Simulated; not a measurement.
# Layer-resolved density of states of K/Al(111)

The density of states of K/Al(111), projected onto the atoms of each layer (RPBE, 6 × 6 k-points in the plane). Symbols along the top name the layers, the dashed line is the Fermi level. The brightest or darkest 1 % of values share one colour.

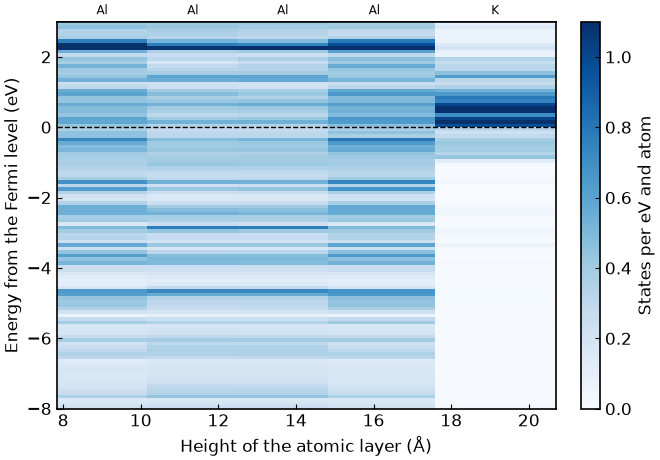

Within 1 eV of the Fermi level the K layer at 19.1 Å (one atom a cell, where full layers have four) has the most states, 0.63 per eV and atom, and the Al layers at 11.3 and 13.7 Å the fewest, 0.39. There is one K atom to 28.4 Å² of surface. K sits on the upper face alone, in fcc hollows; whether it would rather sit elsewhere isn't told here. The lower face is bare. Only some of the empty bands were computed, so the map stops below the last of them and may lack states near its top.

The run (relaxation of atoms and DOS, RPBE, KAl16, 17 atoms, k-mesh 6×6×1, cutoff 420 eV) took 56 s on 4 threads of Arm Neoverse V1, shared host.
